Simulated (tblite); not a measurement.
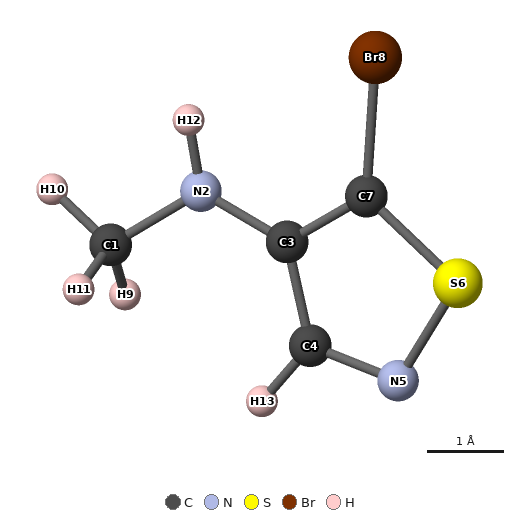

Figure 1. The starting structure (ball-and-stick view, seen at a tilt; atoms are numbered from 1 in the order of the input).

## C₄H₅BrN₂S: geometry relaxation

- system: C₄H₅BrN₂S
- method: GFN2-xTB geometry optimisation, gas phase (tblite 0.8.0)

Input:
```
{"job": {"xc": "GFN2-xTB", "basis": "xTB", "kind": "relax"}, "charge": 0, "multiplicity": 1}
C     -1.824600    -0.556000    -0.240000
N     -0.826000     0.483600    -0.324500
C      0.497200     0.245500    -0.008800
C      1.130400    -1.017900     0.109900
N      2.428100    -1.036500     0.431100
S      2.928200     0.544200     0.549800
C      1.422100     1.241100     0.204800
Br     1.111600     3.122700     0.157500
H     -1.589200    -1.397400    -0.896700
H     -2.801000    -0.146300    -0.555500
H     -1.946900    -0.918600     0.785700
H     -1.188100     1.424900    -0.233100
H      0.654000    -1.988800     0.002000
```

The first line tells a small driver script what to run in tblite; the rest is the geometry in Å.

Run on 1 CPU thread, shared host.

Command:
```bash
OMP_NUM_THREADS=1 python <driver script> task.json out
```

Log:
```
step      E/eV     max force
  0    -660.27337    2.354
  1    -660.37098    0.827
  2    -660.39889    0.518
  3    -660.41009    0.289
  4    -660.41605    0.199
  5    -660.41821    0.112
  6    -660.41922    0.101
  7    -660.42000    0.067
  8    -660.42056    0.068
  9    -660.42101    0.065
 10    -660.42134    0.055
 11    -660.42160    0.048
 12    -660.42182    0.040
 13    -660.42201    0.036
 14    -660.42217    0.035
 15    -660.42232    0.031
 16    -660.42246    0.037
 17    -660.42258    0.033
 18    -660.42268    0.029
 19    -660.42274    0.025
 20    -660.42280    0.023
 21    -660.42287    0.028
 22    -660.42293    0.021
 23    -660.42297    0.015
 24    -660.42302    0.017
 25    -660.42306    0.018
 26    -660.42309    0.016
 27    -660.42311    0.011
 28    -660.42313    0.011
 29    -660.42315    0.018
 30    -660.42318    0.018
 31    -660.42321    0.015
 32    -660.42324    0.015
 33    -660.42326    0.013
 34    -660.42328    0.016
 35    -660.42330    0.010
 36    -660.42331    0.009
 37    -660.42331    0.008
 38    -660.42332    0.010
 39    -660.42333    0.010
 40    -660.42334    0.007
 41    -660.42334    0.009
 42    -660.42336    0.011
 43    -660.42338    0.019
 44    -660.42340    0.023
 45    -660.42345    0.021
 46    -660.42350    0.017
 47    -660.42355    0.014
 48    -660.42357    0.014
 49    -660.42359    0.010
 50    -660.42361    0.008
 51    -660.42361    0.007
 52    -660.42362    0.006
 53    -660.42363    0.005
 54    -660.42363    0.004
 55    -660.42363    0.005
 56    -660.42364    0.005
 57    -660.42364    0.004
 58    -660.42364    0.003
 59    -660.42364    0.003
```

Trajectory as extended XYZ (Å, eV, eV/Å), 12 frames, from step=0 to step=59:
```
13
Properties=species:S:1:pos:R:3:forces:R:3 step=0 energy=-660.27337
C    -1.8246   -0.5560   -0.2400   -0.5070   0.2000  -0.0380
N    -0.8260    0.4836   -0.3245    0.1870  -0.3490  -0.2020
C     0.4972    0.2455   -0.0088   -1.1560  -0.0220  -0.2140
C     1.1304   -1.0179    0.1099    0.9220  -0.5980   0.4230
N     2.4281   -1.0365    0.4311   -1.5520   1.7010  -0.4880
S     2.9282    0.5442    0.5498    1.2340  -0.8850   0.2680
C     1.4221    1.2411    0.2048   -0.2800   0.3220  -0.0210
Br    1.1116    3.1227    0.1575    0.0870  -0.4850   0.0170
H    -1.5892   -1.3974   -0.8967    0.1040   0.1140   0.0790
H    -2.8010   -0.1463   -0.5555    0.4870  -0.1190   0.0560
H    -1.9469   -0.9186    0.7857    0.0500  -0.1370   0.0340
H    -1.1881    1.4249   -0.2331    0.3830  -0.1500   0.0970
H     0.6540   -1.9888    0.0020    0.0400   0.4090  -0.0100
13
Properties=species:S:1:pos:R:3:forces:R:3 step=5 energy=-660.41821
C    -1.8365   -0.5582   -0.2352    0.0090   0.0150  -0.0120
N    -0.8321    0.4689   -0.3498    0.0170   0.0430  -0.1020
C     0.4716    0.2487   -0.0098    0.0320  -0.0040   0.0280
C     1.1186   -1.0080    0.1225    0.0710  -0.0230   0.0310
N     2.3923   -0.9810    0.4140    0.0010  -0.0570  -0.0080
S     2.9629    0.5317    0.5545   -0.0720  -0.0100  -0.0490
C     1.4198    1.2316    0.2101   -0.0780   0.0550   0.0260
Br    1.1168    3.0893    0.1585    0.0070  -0.0210   0.0040
H    -1.5827   -1.3914   -0.8902    0.0130  -0.0470   0.0130
H    -2.7888   -0.1450   -0.5593   -0.0020  -0.0110  -0.0040
H    -1.9449   -0.9305    0.7895    0.0080  -0.0270   0.0200
H    -1.1566    1.4157   -0.2244    0.0390   0.0390   0.0470
H     0.6552   -1.9714    0.0018   -0.0440   0.0480   0.0070
13
Properties=species:S:1:pos:R:3:forces:R:3 step=10 energy=-660.42134
C    -1.8334   -0.5574   -0.2371    0.0010  -0.0040  -0.0100
N    -0.8299    0.4713   -0.3686    0.0110  -0.0110   0.0090
C     0.4699    0.2470   -0.0074    0.0060   0.0200  -0.0150
C     1.1193   -1.0087    0.1262   -0.0330  -0.0010  -0.0140
N     2.3934   -0.9836    0.4120   -0.0310  -0.0050  -0.0100
S     2.9580    0.5318    0.5470   -0.0020   0.0260   0.0010
C     1.4112    1.2332    0.2173    0.0410  -0.0050   0.0120
Br    1.1170    3.0897    0.1595   -0.0080   0.0030   0.0060
H    -1.5802   -1.3971   -0.8851    0.0100  -0.0070  -0.0040
H    -2.7876   -0.1484   -0.5603   -0.0070  -0.0130  -0.0100
H    -1.9401   -0.9309    0.7889    0.0330   0.0440   0.0030
H    -1.1463    1.4185   -0.2135   -0.0080  -0.0280   0.0180
H     0.6443   -1.9648    0.0036   -0.0140  -0.0180   0.0130
13
Properties=species:S:1:pos:R:3:forces:R:3 step=16 energy=-660.42246
C    -1.8291   -0.5581   -0.2404    0.0090   0.0040   0.0080
N    -0.8280    0.4730   -0.3775   -0.0180   0.0120  -0.0130
C     0.4706    0.2498   -0.0110   -0.0220  -0.0120  -0.0090
C     1.1136   -1.0083    0.1235   -0.0020   0.0030  -0.0010
N     2.3877   -0.9854    0.4090    0.0060  -0.0030   0.0050
S     2.9565    0.5290    0.5453    0.0130   0.0000   0.0090
C     1.4119    1.2347    0.2198    0.0070  -0.0320  -0.0180
Br    1.1143    3.0899    0.1631    0.0000   0.0160   0.0080
H    -1.5747   -1.4019   -0.8834    0.0120   0.0120   0.0230
H    -2.7864   -0.1553   -0.5647    0.0190  -0.0110   0.0010
H    -1.9274   -0.9174    0.7913   -0.0050  -0.0070  -0.0100
H    -1.1485    1.4148   -0.2020   -0.0160   0.0120   0.0000
H     0.6352   -1.9643    0.0091   -0.0040   0.0050  -0.0040
13
Properties=species:S:1:pos:R:3:forces:R:3 step=21 energy=-660.42287
C    -1.8257   -0.5573   -0.2398   -0.0030  -0.0040  -0.0010
N    -0.8297    0.4773   -0.3829    0.0050  -0.0030   0.0120
C     0.4689    0.2508   -0.0152    0.0110   0.0080  -0.0020
C     1.1108   -1.0079    0.1219   -0.0010   0.0010  -0.0020
N     2.3847   -0.9871    0.4093   -0.0070   0.0010   0.0060
S     2.9563    0.5268    0.5468   -0.0120  -0.0140  -0.0060
C     1.4136    1.2326    0.2147   -0.0130   0.0240  -0.0050
Br    1.1143    3.0895    0.1677    0.0100  -0.0070   0.0040
H    -1.5670   -1.4025   -0.8776    0.0160  -0.0090   0.0000
H    -2.7835   -0.1609   -0.5674   -0.0110  -0.0030  -0.0040
H    -1.9235   -0.9137    0.7925   -0.0050   0.0010   0.0090
H    -1.1545    1.4163   -0.1975    0.0120   0.0010  -0.0030
H     0.6310   -1.9635    0.0099    0.0000   0.0030  -0.0080
13
Properties=species:S:1:pos:R:3:forces:R:3 step=26 energy=-660.42309
C    -1.8244   -0.5581   -0.2391    0.0020  -0.0020   0.0040
N    -0.8307    0.4788   -0.3829   -0.0030   0.0010   0.0010
C     0.4685    0.2527   -0.0185   -0.0050  -0.0010   0.0060
C     1.1077   -1.0071    0.1202   -0.0010   0.0000  -0.0010
N     2.3807   -0.9883    0.4112    0.0010  -0.0010  -0.0080
S     2.9542    0.5243    0.5463    0.0060   0.0090   0.0030
C     1.4134    1.2342    0.2107    0.0090  -0.0100   0.0080
Br    1.1175    3.0906    0.1716    0.0050   0.0070  -0.0030
H    -1.5576   -1.4045   -0.8727   -0.0060   0.0010   0.0030
H    -2.7835   -0.1664   -0.5701    0.0070  -0.0110  -0.0070
H    -1.9234   -0.9113    0.7945   -0.0050   0.0030   0.0020
H    -1.1542    1.4178   -0.1960   -0.0040   0.0020  -0.0030
H     0.6274   -1.9621    0.0070   -0.0060   0.0000  -0.0050
13
Properties=species:S:1:pos:R:3:forces:R:3 step=32 energy=-660.42324
C    -1.8230   -0.5593   -0.2372   -0.0050   0.0000  -0.0040
N    -0.8317    0.4801   -0.3813   -0.0030  -0.0040   0.0000
C     0.4678    0.2548   -0.0171   -0.0040   0.0000  -0.0010
C     1.1058   -1.0061    0.1186    0.0020   0.0050  -0.0020
N     2.3792   -0.9889    0.4083    0.0010  -0.0050  -0.0020
S     2.9542    0.5232    0.5467    0.0010  -0.0060  -0.0030
C     1.4142    1.2348    0.2126   -0.0030  -0.0030   0.0070
Br    1.1232    3.0923    0.1726    0.0000   0.0020  -0.0010
H    -1.5527   -1.4072   -0.8672    0.0100  -0.0040   0.0110
H    -2.7818   -0.1746   -0.5761   -0.0020   0.0120   0.0010
H    -1.9264   -0.9082    0.7976   -0.0010   0.0030  -0.0070
H    -1.1563    1.4194   -0.1973   -0.0050  -0.0070   0.0000
H     0.6230   -1.9598    0.0022    0.0080   0.0060   0.0010
13
Properties=species:S:1:pos:R:3:forces:R:3 step=37 energy=-660.42331
C    -1.8231   -0.5598   -0.2371    0.0010   0.0000   0.0020
N    -0.8324    0.4801   -0.3807    0.0020   0.0010  -0.0010
C     0.4671    0.2559   -0.0161    0.0030  -0.0010   0.0000
C     1.1053   -1.0051    0.1173    0.0010  -0.0030  -0.0010
N     2.3788   -0.9896    0.4058    0.0000   0.0030   0.0000
S     2.9546    0.5220    0.5463   -0.0020   0.0010  -0.0020
C     1.4141    1.2349    0.2155   -0.0030   0.0040  -0.0010
Br    1.1263    3.0931    0.1728   -0.0010  -0.0030   0.0020
H    -1.5484   -1.4098   -0.8621   -0.0010  -0.0010  -0.0010
H    -2.7812   -0.1761   -0.5795    0.0030   0.0010  -0.0030
H    -1.9289   -0.9059    0.7982   -0.0060   0.0030   0.0050
H    -1.1590    1.4189   -0.1981    0.0010   0.0010   0.0020
H     0.6223   -1.9582   -0.0002    0.0020  -0.0060   0.0000
13
Properties=species:S:1:pos:R:3:forces:R:3 step=42 energy=-660.42336
C    -1.8229   -0.5599   -0.2363   -0.0060   0.0030  -0.0010
N    -0.8324    0.4799   -0.3806   -0.0020  -0.0020   0.0030
C     0.4671    0.2556   -0.0160   -0.0030  -0.0030  -0.0010
C     1.1055   -1.0055    0.1161    0.0030   0.0020   0.0010
N     2.3791   -0.9892    0.4042    0.0040  -0.0040  -0.0010
S     2.9542    0.5223    0.5452    0.0040   0.0030   0.0030
C     1.4132    1.2352    0.2166    0.0070  -0.0080  -0.0040
Br    1.1269    3.0931    0.1740   -0.0060   0.0030   0.0020
H    -1.5463   -1.4117   -0.8582   -0.0030   0.0020   0.0070
H    -2.7792   -0.1760   -0.5835   -0.0060  -0.0040  -0.0060
H    -1.9337   -0.9021    0.7999    0.0020   0.0030  -0.0050
H    -1.1597    1.4184   -0.1972    0.0060  -0.0010   0.0020
H     0.6239   -1.9596   -0.0019    0.0010   0.0060   0.0000
13
Properties=species:S:1:pos:R:3:forces:R:3 step=48 energy=-660.42357
C    -1.8275   -0.5573   -0.2340    0.0060  -0.0010  -0.0020
N    -0.8326    0.4781   -0.3784    0.0050   0.0030  -0.0010
C     0.4675    0.2522   -0.0160    0.0070   0.0050   0.0000
C     1.1104   -1.0073    0.1104    0.0020   0.0010  -0.0050
N     2.3847   -0.9884    0.3951    0.0000   0.0020   0.0030
S     2.9557    0.5245    0.5410    0.0030  -0.0080  -0.0020
C     1.4123    1.2332    0.2171   -0.0010   0.0080   0.0020
Br    1.1228    3.0917    0.1834   -0.0080  -0.0110   0.0010
H    -1.5387   -1.4216   -0.8315    0.0020  -0.0070  -0.0030
H    -2.7753   -0.1802   -0.6114   -0.0010  -0.0010   0.0100
H    -1.9595   -0.8782    0.8065   -0.0110   0.0020   0.0000
H    -1.1569    1.4166   -0.1896    0.0000   0.0040  -0.0030
H     0.6325   -1.9627   -0.0105   -0.0040   0.0030   0.0010
13
Properties=species:S:1:pos:R:3:forces:R:3 step=53 energy=-660.42363
C    -1.8276   -0.5569   -0.2338   -0.0020  -0.0010   0.0020
N    -0.8319    0.4779   -0.3779   -0.0010  -0.0020   0.0000
C     0.4684    0.2520   -0.0162   -0.0010  -0.0010   0.0000
C     1.1116   -1.0073    0.1088   -0.0010  -0.0010   0.0010
N     2.3859   -0.9885    0.3938    0.0010  -0.0020  -0.0020
S     2.9568    0.5242    0.5400    0.0010   0.0010   0.0000
C     1.4129    1.2331    0.2177    0.0020  -0.0020   0.0000
Br    1.1199    3.0903    0.1853   -0.0040   0.0030   0.0010
H    -1.5373   -1.4240   -0.8270    0.0010   0.0030   0.0020
H    -2.7745   -0.1810   -0.6148    0.0030   0.0020  -0.0020
H    -1.9659   -0.8736    0.8072    0.0030  -0.0010   0.0010
H    -1.1561    1.4166   -0.1891    0.0010   0.0000  -0.0040
H     0.6333   -1.9625   -0.0118   -0.0030  -0.0010   0.0000
13
Properties=species:S:1:pos:R:3:forces:R:3 step=59 energy=-660.42364
C    -1.8276   -0.5567   -0.2331    0.0010   0.0010  -0.0010
N    -0.8315    0.4776   -0.3777    0.0000   0.0010   0.0000
C     0.4688    0.2518   -0.0160   -0.0010  -0.0010   0.0010
C     1.1118   -1.0076    0.1084   -0.0010   0.0000   0.0000
N     2.3862   -0.9888    0.3927   -0.0010   0.0000   0.0000
S     2.9572    0.5240    0.5394   -0.0010   0.0010  -0.0010
C     1.4130    1.2330    0.2180   -0.0010  -0.0010   0.0000
Br    1.1175    3.0901    0.1867    0.0010  -0.0010   0.0020
H    -1.5364   -1.4243   -0.8249   -0.0010  -0.0010   0.0010
H    -2.7734   -0.1805   -0.6165    0.0000  -0.0010   0.0020
H    -1.9671   -0.8722    0.8082    0.0010   0.0020  -0.0020
H    -1.1554    1.4167   -0.1907    0.0000   0.0010  -0.0020
H     0.6326   -1.9624   -0.0122    0.0020   0.0000   0.0000
```

Summary:

| quantity | value |
| --- | --- |
| outcome | converged |
| total energy | −660.4236 eV |
| wall time | 0.68 s |
| peak memory | 0.18 GiB |

Hardware: one thread of Arm Neoverse N1. The machine was shared with other jobs.
